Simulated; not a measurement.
# Barriers and T(E) in SiC/GaN/Hf, part 5 of 6

Is SiC/GaN/Hf a contact for electrons or for holes? The semiconductor is SiC zinc blende(111), undoped, with its far face capped by hydrogen, and the metal is Hf hcp(0001), with GaN zinc blende(111) between them (whole bilayers). After relaxation the nearest pair at the metal is Hf–Ga at 3.11 Å, at a slant. The common net has a side of 3.097 Å, which strains the semiconductor by +0.0 %, the layer between by -3.7 % and the metal by -3.2 %, against typed lattice constants near PBE's. The first steps treat the bulk crystals alone.

PBE DFT, plane waves, PAW files (the session's first sound run).

So far, channels of the lower lead: step 5 (the contact's transmission, atomic planes in the barrier 4 …) 0.0278.

## 6. T(E) from the semiconductor into the metal, atomic planes in the barrier 6, gap between the electrodes 10.53 Å

Level of this step: PBE DFT, plane waves, PAW files; ballistic transmission by layer matching between semi-infinite leads.

System of this step: SiC/GaN/Hf. The cell holds 33 atoms: 7 C, 7 Si, 3 N, 3 Ga, 12 Hf and 1 H. Cell: a = 3.097 Å, b = 3.097 Å, c = 69.930 Å, α = 90.0°, β = 90.0°, γ = 120.0°. Regions: left electrode, 14 atoms (7 C and 7 Si); barrier, 6 atoms (3 N and 3 Ga); right electrode, 12 atoms (12 Hf). Vacuum lies along c.

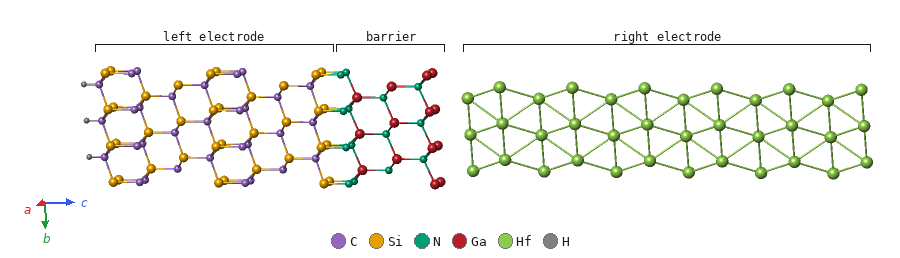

The cell of this step (carbon purple, silicon orange, nitrogen teal, gallium red, hafnium green, hydrogen grey). Bonds to atoms that aren't drawn are left out. 1×3×1 cells are drawn. Some periodic images of atoms are drawn too.

A thicker layer between them.

Contents of input.yaml:

```yaml
crystal:
  lattice:
    - [3.097, 0.0, 0.0]
    - [-1.5485, 2.6820806755, 0.0]
    - [0.0, 0.0, 69.9297234565]
  atoms:
    - { symbol: C, position: [0.66666667, 0.33333333, 0.1158305739] }
    - { symbol: Si, position: [0.0, 0.0, 0.1248697822] }
    - { symbol: C, position: [0.0, 0.0, 0.1519907688] }
    - { symbol: Si, position: [0.33333333, 0.66666667, 0.1610299771] }
    - { symbol: C, position: [0.33333333, 0.66666667, 0.1881509637] }
    - { symbol: Si, position: [0.66666667, 0.33333333, 0.197190172] }
    - { symbol: C, position: [0.66666667, 0.33333333, 0.2243111586] }
    - { symbol: Si, position: [0.0, 0.0, 0.2333503669] }
    - { symbol: C, position: [0.0, 0.0, 0.2604713536] }
    - { symbol: Si, position: [0.33333333, 0.66666667, 0.2695105618] }
    - { symbol: C, position: [0.33333333, 0.66666667, 0.2966315485] }
    - { symbol: Si, position: [0.66666667, 0.33333333, 0.3056707568] }
    - { symbol: C, position: [0.66666667, 0.33333333, 0.3329602109] }
    - { symbol: Si, position: [0.0, 0.0, 0.3415709818] }
    - { symbol: "N", position: [0.0, 0.0, 0.3670574186] }
    - { symbol: Ga, position: [0.33333333, 0.66666667, 0.3783084318] }
    - { symbol: "N", position: [0.33333333, 0.66666667, 0.4054346928] }
    - { symbol: Ga, position: [0.66666667, 0.33333333, 0.4165961565] }
    - { symbol: "N", position: [0.66666667, 0.33333333, 0.4438193604] }
    - { symbol: Ga, position: [0.0, 0.0, 0.4558145118] }
    - { symbol: Hf, position: [0.33333333, 0.66666667, 0.4921632208] }
    - { symbol: Hf, position: [0.66666667, 0.33333333, 0.5278345651] }
    - { symbol: Hf, position: [0.33333333, 0.66666667, 0.5653497588] }
    - { symbol: Hf, position: [0.66666667, 0.33333333, 0.6025219527] }
    - { symbol: Hf, position: [0.33333333, 0.66666667, 0.6396941466] }
    - { symbol: Hf, position: [0.66666667, 0.33333333, 0.6768663405] }
    - { symbol: Hf, position: [0.33333333, 0.66666667, 0.7140385345] }
    - { symbol: Hf, position: [0.66666667, 0.33333333, 0.7512107284] }
    - { symbol: Hf, position: [0.33333333, 0.66666667, 0.7883829223] }
    - { symbol: Hf, position: [0.66666667, 0.33333333, 0.8255551162] }
    - { symbol: Hf, position: [0.33333333, 0.66666667, 0.8627273101] }
    - { symbol: Hf, position: [0.66666667, 0.33333333, 0.899899504] }
    - { symbol: H, position: [0.66666667, 0.33333333, 0.100100496] }
kpoints:
  mp_grid: { grid: [12, 12, 1] }
scf:
  occupations: { method: fermi_dirac, width: 0.1 }
  max_iter: 150
hamiltonian:
  xc: pbe
efield:
  axis: 3
  dipole_correction: true
output:
  transmission:
    kmesh: [18, 18]
    e_range: [-2.5, 2.5]
    de: 0.05
    leads: [[5, 7], [26, 28]]
  dos: { projected: true, e_range: [-6, 5], de: 0.05 }
  write_potential: true
  write_density: true
  volumetric_format: npy
```

Launch:

```bash
> dft run input.yaml --threads 4 --pin off --max-ram 16384MiB --backend cpu --events-out ev --progress --plain --runs-dir out
```

Numbers of over 12 decimals in the logs are rounded to 6 here.

The log of the run:

```text
[...]
Crystal: 33 atoms, lattice volume = 580.865 Å³
Basis set: ecut = 420 eV, 11297 PW (Γ)
Bands: 254, of which v1, the nominal top of the filled ones, is band 212 counted from 1 (211 counted from 0)
Symmetry: 6 space group operations
[...]
k-points: 19 of 144 (time reversal used)
[...]
SCF iter   1: F=—  HF=-207385.628203 eV  |F-HF|=—  |Δ(HF+E_count)|=         —  Δρ=1.27e-2  dr2=2.88e2  ethr=1.77e-3  p=-0.026 e·Å  D=-8.11e-3 V/Å  ΔV_dip=0.57 eV  dr2_dipole=1.71e2  V_vac-E_F(+/−)=4.55/4.07 eV  ⟨swp⟩=6.2  Hψ=18757  notcnv=0  defer=197
[...]
SCF iter  16: F=-207384.690881 eV  HF=-207384.690882 eV  |F-HF|=5.61e-8  |Δ(HF+E_count)|=  1.75e-10  Δρ=1.86e-6  dr2=6.37e-8  ethr=2.36e-11  p=-0.076 e·Å  D=-2.36e-2 V/Å  ΔV_dip=1.65 eV  dr2_dipole=2.41e-8  V_vac-E_F(+/−)=4.30/2.75 eV  ⟨swp⟩=15.9  Hψ=21286  notcnv=0
[...]
SCF 1 converged in 16 iterations: F = -207384.690881 eV  dr2 = 6.37e-8
[...]
transmission: 217 of 2146 steps passed
transmission: 433 of 2146 steps passed
[...]
transmission: 2146 of 2146 steps passed
[...]
SCF converged after 16 iterations
Free energy (F): -207384.690881 eV
[...]
Internal energy: -207384.281007 eV  (E = F + TS)
E sigma→0 (E₀):  -207384.485944 eV
Entropy (-TS):   -0.409874 eV (-12.420 meV/atom)
Fermi energy:    12.746317 eV
Dipole field:    D = -0.023446 V/Å  (p = -0.075262 e·Å, saw-weighted, corrected)
Work function:   Φ+ = 4.2996 eV (in doubt: plateau slope 6.3e-1 eV/Å)   Φ− = 2.7572 eV
[...]
--- Band table (eV; the first three rows and the last of 19) ---
  k-point 0: bands = [... 208 lower, 13.2122, 13.4231, 13.5741, 13.6552, 13.8866, 13.9904, 13.9904, 13.9992, ... 38 higher]
  k-point 1: bands = [... 208 lower, 13.2096, 13.3741, 13.4180, 13.4328, 13.7155, 13.7469, 13.8112, 13.8555, ... 38 higher]
  k-point 2: bands = [... 208 lower, 12.8732, 12.9064, 12.9692, 13.0805, 13.2024, 13.2596, 13.3979, 13.5600, ... 38 higher]
  k-point 18: bands = [... 208 lower, 11.4948, 11.5816, 11.8233, 12.6603, 12.6631, 12.7039, 12.7101, 12.7706, ... 38 higher]
--- Transmission ---
  basis      : 73 plane waves across, 58 finite elements along
  points     : 37, standing for a mesh of 18 x 18
[...]
channels       : 2.777778e-2 a spin
[...]
slowest decay  : 0.0647 /Å at (0.4444, 0.0556)
[...]
channels       : 6.296296e-1 a spin
[...]
slowest decay  : 0.0570 /Å at (0.2222, 0.0000)
  junction   : crystal 0 to crystal 1, 16.95 to 47.93 Å
    transmission   : 0.000000e0 a spin
[...]
```

Wall time 5.7 min (4 threads of Arm Neoverse V2, shared host); peak memory 5 GiB.

Numbers from this step:

```
free energy                      : -207384.6909 eV
potential step in the lower lead : 124.7 meV
potential step in the upper lead : 32.9 meV
```

One spin. The transmission, zone mean by energy, zero at the Fermi level:

| energy (eV) | transmission, zone mean |
| --- | --- |
| -2.5000 | 0.00814 |
| -2.2500 | 0.00161 |
| -2.0000 | 2.2e-4 |
| -1.7500 | 0 |
| -1.5000 | 0 |
| -1.2500 | 0 |
| -1.0000 | 0 |
| -0.7500 | 0 |
| -0.5000 | 0 |
| -0.2500 | 0 |
| 0.0000 | 0 |
| 0.2500 | 0 |
| 0.5000 | 0.00142 |
| 0.7500 | 0.0107 |
| 0.8000 | 0.0534 |
| 1.0000 | 0.0404 |
| 1.2500 | 0.0301 |
| 1.3500 | 0.106 |
| 1.5000 | 0.0954 |
| 1.6000 | 0.105 |
| 1.7500 | 0.0756 |
| 2.0000 | 0.0698 |
| 2.0500 | 0.0855 |
| 2.2500 | 0.0480 |
| 2.3500 | 0.0600 |
| 2.5000 | 0.0498 |

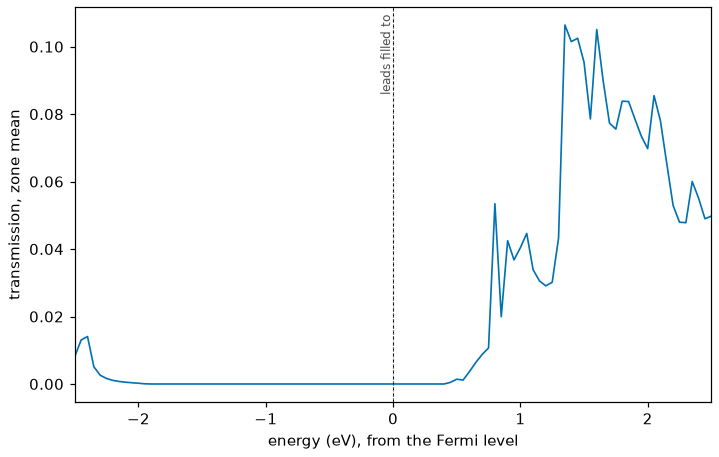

Transmission, zone mean, plotted against energy.

One spin. The open channels, zone mean by energy, zero at the Fermi level:

| energy (eV) | lower lead | upper lead |
| --- | --- | --- |
| -2.5000 | 0.972 | 0.667 |
| -2.2500 | 0.620 | 0.583 |
| -2.0000 | 0.435 | 0.552 |
| -1.7500 | 0.213 | 0.515 |
| -1.5000 | 0 | 0.664 |
| -1.2500 | 0 | 0.972 |
| -1.0000 | 0 | 1.25 |
| -0.7500 | 0 | 1.34 |
| -0.5000 | 0 | 0.528 |
| -0.2500 | 0 | 0.414 |
| 0.0000 | 0.0278 | 0.630 |
| 0.2500 | 0.0648 | 1.24 |
| 0.5000 | 0.139 | 1.37 |
| 0.7500 | 0.176 | 1.22 |
| 1.0000 | 0.306 | 1.06 |
| 1.2500 | 0.343 | 0.735 |
| 1.5000 | 0.472 | 0.756 |
| 1.7500 | 0.528 | 0.793 |
| 2.0000 | 0.602 | 0.948 |
| 2.2500 | 0.75 | 1.15 |
| 2.5000 | 0.898 | 1.05 |

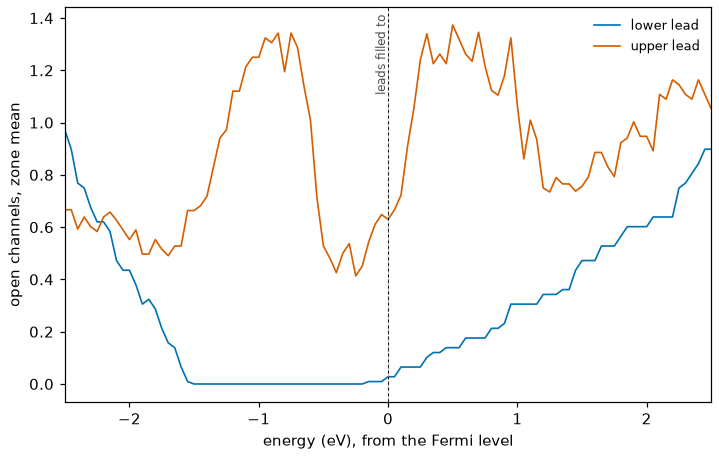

Open channels, zone mean against energy.

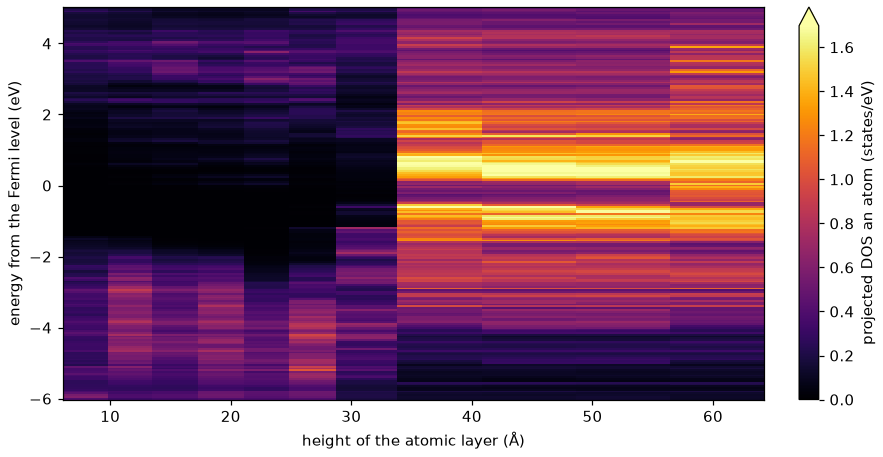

Projected DOS an atom over height of the atomic layer and energy from the Fermi level. Layers: H C Si C Si C Si C Si C Si C Si C Si N Ga N Ga N Ga Hf Hf Hf Hf Hf Hf Hf Hf Hf Hf Hf Hf; projections on atoms miss part of the total, and the computed bands can run out at the top of the range; a column is the mean of 3 neighbouring layers, the last of those left over.

The semiconductor's channels close between -1.55 and -0.15 eV. In the worse lead the potential repeats within 125 meV, which the program flags as too much for a lead, so a field runs through the lead, as a polar stacking gives, or the lead is short. At one or more of this run's solves the program warned of density in the dipole ramp over its bound, where dipole, forces and levels can be off.

## 7. The contact's transmission, atomic planes in the barrier 8, gap between the electrodes 13.22 Å

System of this step: SiC/GaN/Hf. The cell holds 35 atoms: 7 C, 7 Si, 4 N, 4 Ga, 12 Hf and 1 H. Its edges and angles: a = 3.097 Å, b = 3.097 Å, c = 72.614 Å, α = 90.0°, β = 90.0°, γ = 120.0°. Regions: left electrode, 14 atoms (7 C and 7 Si); barrier, 8 atoms (4 N and 4 Ga); right electrode, 12 atoms (12 Hf). Vacuum lies along c.

A thicker layer between them.

Contents of input.yaml:

```yaml
crystal:
  lattice:
    - [3.097, 0.0, 0.0]
    - [-1.5485, 2.6820806755, 0.0]
    - [0.0, 0.0, 72.6139526466]
  atoms:
    - { symbol: C, position: [0.66666667, 0.33333333, 0.1115488099] }
    - { symbol: Si, position: [0.0, 0.0, 0.1202538771] }
    - { symbol: C, position: [0.0, 0.0, 0.1463723161] }
    - { symbol: Si, position: [0.33333333, 0.66666667, 0.1550773833] }
    - { symbol: C, position: [0.33333333, 0.66666667, 0.1811958223] }
    - { symbol: Si, position: [0.66666667, 0.33333333, 0.1899008895] }
    - { symbol: C, position: [0.66666667, 0.33333333, 0.2160193285] }
    - { symbol: Si, position: [0.0, 0.0, 0.2247243957] }
    - { symbol: C, position: [0.0, 0.0, 0.2508428347] }
    - { symbol: Si, position: [0.33333333, 0.66666667, 0.2595479019] }
    - { symbol: C, position: [0.33333333, 0.66666667, 0.2856663409] }
    - { symbol: Si, position: [0.66666667, 0.33333333, 0.2943714081] }
    - { symbol: C, position: [0.66666667, 0.33333333, 0.3206520871] }
    - { symbol: Si, position: [0.0, 0.0, 0.3289445544] }
    - { symbol: "N", position: [0.0, 0.0, 0.3534888659] }
    - { symbol: Ga, position: [0.33333333, 0.66666667, 0.3643239771] }
    - { symbol: "N", position: [0.33333333, 0.66666667, 0.3904474955] }
    - { symbol: Ga, position: [0.66666667, 0.33333333, 0.4011963673] }
    - { symbol: "N", position: [0.66666667, 0.33333333, 0.4274132451] }
    - { symbol: Ga, position: [0.0, 0.0, 0.4381621169] }
    - { symbol: "N", position: [0.0, 0.0, 0.4643789947] }
    - { symbol: Ga, position: [0.33333333, 0.66666667, 0.4759307363] }
    - { symbol: Hf, position: [0.66666667, 0.33333333, 0.510935788] }
    - { symbol: Hf, position: [0.0, 0.0, 0.5452885143] }
    - { symbol: Hf, position: [0.66666667, 0.33333333, 0.5814169308] }
    - { symbol: Hf, position: [0.0, 0.0, 0.6172150267] }
    - { symbol: Hf, position: [0.66666667, 0.33333333, 0.6530131226] }
    - { symbol: Hf, position: [0.0, 0.0, 0.6888112185] }
    - { symbol: Hf, position: [0.66666667, 0.33333333, 0.7246093144] }
    - { symbol: Hf, position: [0.0, 0.0, 0.7604074103] }
    - { symbol: Hf, position: [0.66666667, 0.33333333, 0.7962055062] }
    - { symbol: Hf, position: [0.0, 0.0, 0.8320036021] }
    - { symbol: Hf, position: [0.66666667, 0.33333333, 0.867801698] }
    - { symbol: Hf, position: [0.0, 0.0, 0.9035997939] }
    - { symbol: H, position: [0.66666667, 0.33333333, 0.0964002061] }
kpoints:
  mp_grid: { grid: [12, 12, 1] }
scf:
  occupations: { method: fermi_dirac, width: 0.1 }
  max_iter: 150
hamiltonian:
  xc: pbe
efield:
  axis: 3
  dipole_correction: true
output:
  transmission:
    kmesh: [18, 18]
    e_range: [-2.5, 2.5]
    de: 0.05
    leads: [[5, 7], [28, 30]]
  dos: { projected: true, e_range: [-6, 5], de: 0.05 }
  write_potential: true
  write_density: true
  volumetric_format: npy
```

The log of the run:

```text
[...]
Crystal: 35 atoms, lattice volume = 603.161 Å³
Basis set: ecut = 420 eV, 11727 PW (Γ)
Bands: 265, of which v1, the nominal top of the filled ones, is band 221 counted from 1 (220 counted from 0)
Symmetry: 6 space group operations
[...]
k-points: 19 of 144 (time reversal used)
[...]
points     : 37, standing for a mesh of 18 x 18
[...]
channels       : 2.777778e-2 a spin
[...]
slowest decay  : 0.0639 /Å at (0.4444, 0.0556)
[...]
channels       : 6.296296e-1 a spin
[...]
slowest decay  : 0.0568 /Å at (0.2222, 0.0000)
  junction   : crystal 0 to crystal 1, 16.95 to 49.42 Å
    transmission   : 0.000000e0 a spin
[...]
[key lines of the parts left out:]
SCF converged after 20 iterations
Free energy (F): -211552.448502 eV
Fermi energy:    12.726828 eV
Dipole field:    D = -0.022687 V/Å  (p = -0.075622 e·Å, saw-weighted, corrected)
Work function:   Φ+ = 4.2102 eV (in doubt: plateau slope 1.1e0 eV/Å)   Φ− = 2.7488 eV (in doubt: plateau slope 1.3e-2 eV/Å)
```

The job ended after 7.2 min (4 threads; peak memory 5.3 GiB).

One spin. Table of transmission, zone mean by energy, zero at the Fermi level:

| energy (eV) | transmission, zone mean |
| --- | --- |
| -2.5000 | 0.00284 |
| -2.2500 | 8.0e-4 |
| -2.0000 | 5.6e-5 |
| -1.7500 | 0 |
| -1.5000 | 0 |
| -1.2500 | 0 |
| -1.0000 | 0 |
| -0.7500 | 0 |
| -0.5000 | 0 |
| -0.2500 | 0 |
| 0.0000 | 0 |
| 0.2500 | 0 |
| 0.5000 | 2.1e-4 |
| 0.7500 | 0.00258 |
| 1.0000 | 0.0143 |
| 1.2500 | 0.0193 |
| 1.4500 | 0.0847 |
| 1.5000 | 0.0784 |
| 1.7500 | 0.0443 |
| 2.0000 | 0.0545 |
| 2.1500 | 0.0642 |
| 2.2500 | 0.0612 |
| 2.5000 | 0.0512 |

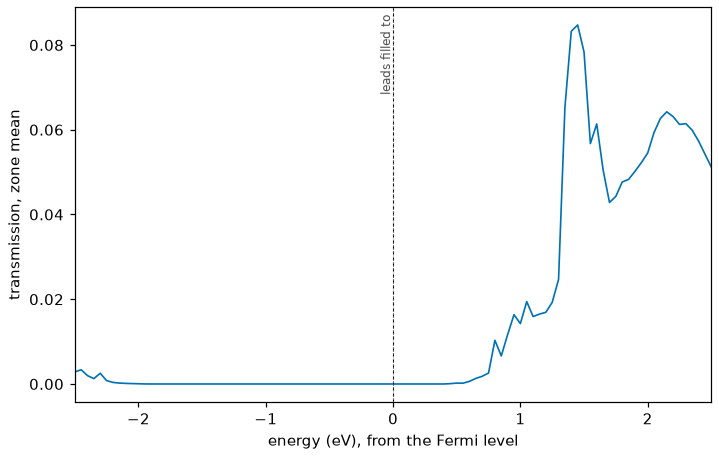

Transmission, zone mean, plotted against energy.

The semiconductor's channels close between -1.55 and -0.15 eV. In the worse lead the potential repeats within 130 meV, which the program flags as too much for a lead, so a field runs through the lead, as a polar stacking gives, or the lead is short. At one or more of this run's solves the program warned of density in the dipole ramp over its bound, where dipole, forces and levels can be off.

## 8. Side by side

Times are for 4 threads of Arm Neoverse V2, shared host. Results by setting:

| no. | gap between the electrodes (Å) | potential step in the lower lead (meV) | time | memory (GiB) |
| --- | --- | --- | --- | --- |
| 1 | 7.85 | 100.6 | 5.7 min | 4.6 |
| 2 | 10.53 | 124.7 | 5.7 min | 5.0 |
| 3 | 13.22 | 130.5 | 7.2 min | 5.3 |

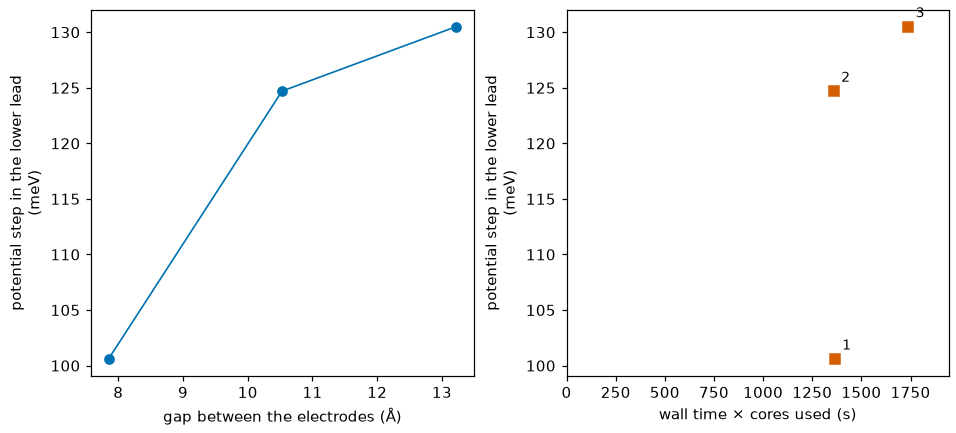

The series as plots; the last panel sets the first result against cost, with the runs numbered as in the table.

The runs together. Transmission, zone mean against energy, zero at the Fermi level:

| energy (eV) | 7.85 | 10.53 | 13.22 |
| --- | --- | --- | --- |
| -2.5000 | 0.0407 | 0.00814 | 0.00284 |
| -2.3000 | 0.0424 | 0.00259 | 0.00253 |
| -2.2500 | 0.0111 | 0.00161 | 8.0e-4 |
| -2.0000 | 0.00147 | 2.2e-4 | 5.6e-5 |
| -1.7500 | 0 | 0 | 0 |
| -1.5000 | 0 | 0 | 0 |
| -1.2500 | 0 | 0 | 0 |
| -1.0000 | 0 | 0 | 0 |
| -0.7500 | 0 | 0 | 0 |
| -0.5000 | 0 | 0 | 0 |
| -0.2500 | 0 | 0 | 0 |
| 0.0000 | 0 | 0 | 0 |
| 0.2500 | 0 | 0 | 0 |
| 0.5000 | 0.0102 | 0.00142 | 2.1e-4 |
| 0.7500 | 0.0411 | 0.0107 | 0.00258 |
| 1.0000 | 0.126 | 0.0404 | 0.0143 |
| 1.2500 | 0.0514 | 0.0301 | 0.0193 |
| 1.3500 | 0.150 | 0.106 | 0.0653 |
| 1.4500 | 0.155 | 0.102 | 0.0847 |
| 1.5000 | 0.146 | 0.0954 | 0.0784 |
| 1.6000 | 0.174 | 0.105 | 0.0614 |
| 1.6500 | 0.181 | 0.0900 | 0.0505 |
| 1.7500 | 0.148 | 0.0756 | 0.0443 |
| 1.8500 | 0.189 | 0.0837 | 0.0483 |
| 2.0000 | 0.148 | 0.0698 | 0.0545 |
| 2.1500 | 0.119 | 0.0653 | 0.0642 |
| 2.2500 | 0.0864 | 0.0480 | 0.0612 |
| 2.5000 | 0.0657 | 0.0498 | 0.0512 |

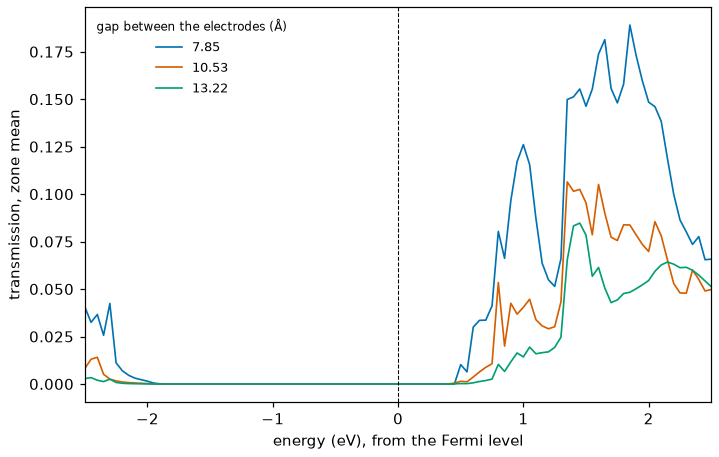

Transmission, zone mean, plotted against energy.

[end of part 5 of 6]

[Logs are printed without paths, hosts, clocks, repeated set-up lines and the standing remarks that a program may print on its own settings, such as how far it seeks lower states.]

[Hosts, paths, dates, database ids (printed as entryN), source tags and the programs' standing remarks are cut or masked in the printed files.]
